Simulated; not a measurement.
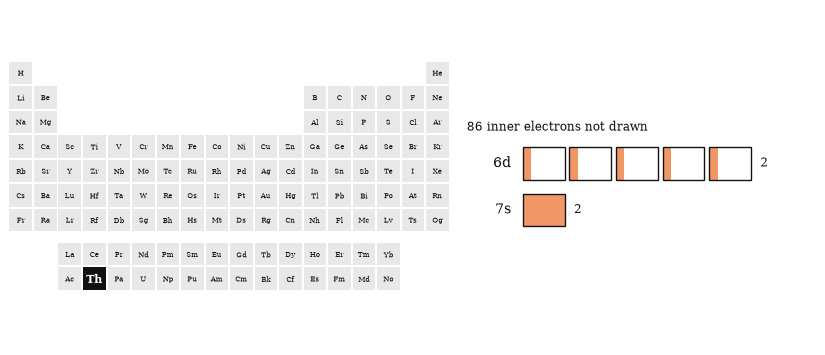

Left, the place of thorium in the periodic table; right, the outer shells as the input fills them: a box for each of the 2l + 1 orbitals, shaded by the share of the shell that is filled, with the electron count at the right.

# Run report: Th, atomic calculation

System: a free Th atom in the configuration [Rn] 6d2 7s2 (high spin).
Method: scalar-relativistic Kohn-Sham, PBE, spin-polarised, spherical densities, point nucleus (the in-house radial solver).

### The input
```
Z 90
configuration [Rn] 6d2 7s2
relativity scalar-relativistic
functional pbe,pbe
spin polarised
nucleus point
c 137.035999084
threshold 0.1
max_iterations 93
```

Energies in input and log are in hartree, lengths in bohr.

Hardware: 1 thread of Arm Neoverse N1, 69 GiB of memory available, shared host.

Launched within a batch (the task file carries these settings):
```bash
python <driver script> task.json out
```

### Log
```
1s      1   1.0000       -4044.76899059
2s      1   1.0000        -750.02426801
2p      1   3.0000        -627.30827918
3s      1   1.0000        -187.97721250
3p      1   3.0000        -153.73265882
3d      1   5.0000        -123.10953902
4s      1   1.0000         -47.26170930
4p      1   3.0000         -36.07123360
4d      1   5.0000         -24.49527293
4f      1   7.0000         -12.10197854
5s      1   1.0000         -10.40745962
5p      1   3.0000          -7.00065211
5d      1   5.0000          -3.33768922
6s      1   1.0000          -1.68881962
6p      1   3.0000          -0.86563450
6d      1   2.0000          -0.12686057
7s      1   1.0000          -0.17290910
1s      2   1.0000       -4044.76907909
2s      2   1.0000        -750.02328306
2p      2   3.0000        -627.30747618
3s      2   1.0000        -187.97682870
3p      2   3.0000        -153.73223857
3d      2   5.0000        -123.10881999
4s      2   1.0000         -47.26089049
4p      2   3.0000         -36.07047179
4d      2   5.0000         -24.49435312
4f      2   7.0000         -12.10096861
5s      2   1.0000         -10.40443994
5p      2   3.0000          -6.99790702
5d      2   5.0000          -3.33527617
6s      2   1.0000          -1.67591095
6p      2   3.0000          -0.84114369
6d      2   0.0000          -0.09316480
7s      2   1.0000          -0.14563438
Etot -26447.630221285715
Ekin 30866.172575254728
Encl -66734.78350660636
Eh 9874.43920025086
Exc -453.4584901849472
err 8.917075995405207e-05
it 9
```

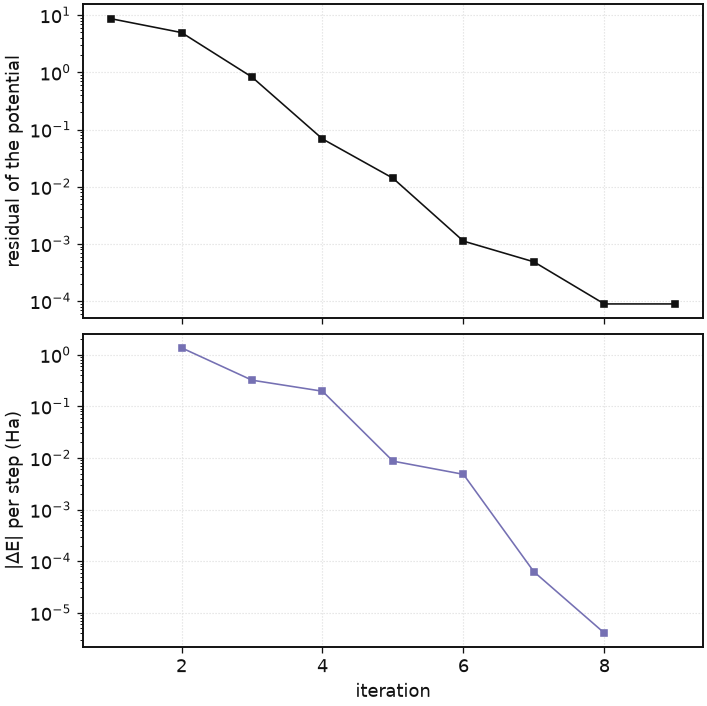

Convergence: residual of the potential and change of the energy from step to step (the smallest changes aren't drawn) against the iteration. The residual falls almost steadily, with no more than small rises or pauses. It goes from 8.7 to 8.9×10⁻⁵ in 9 steps.

### What the run reported

| quantity | value |
| --- | --- |
| outcome | converged |
| total energy | −26447.6302 hartree |
| kinetic energy | 30866.1726 hartree |
| electron–nucleus energy | −66734.7835 hartree |
| Hartree energy | 9874.4392 hartree |
| exchange–correlation energy | −453.458490 hartree |
| radius at density 0.001 e/bohr³ | 5.45 bohr |
| SCF iterations | 9 |

### What is odd here

A numerical setting was moved from its usual value: convergence threshold tolx = 0.1. The program ran to the end, and its total energy equals that of the same run with the usual input (−26447.63022 hartree) within 10⁻⁵ hartree, so the oddity leaves no trace in it.

Cost: of two timed runs behind this, the shorter took 0.34 s of wall time and the longer 0.45 s, on one thread of Arm Neoverse N1. The machines were shared, so the times are rough.
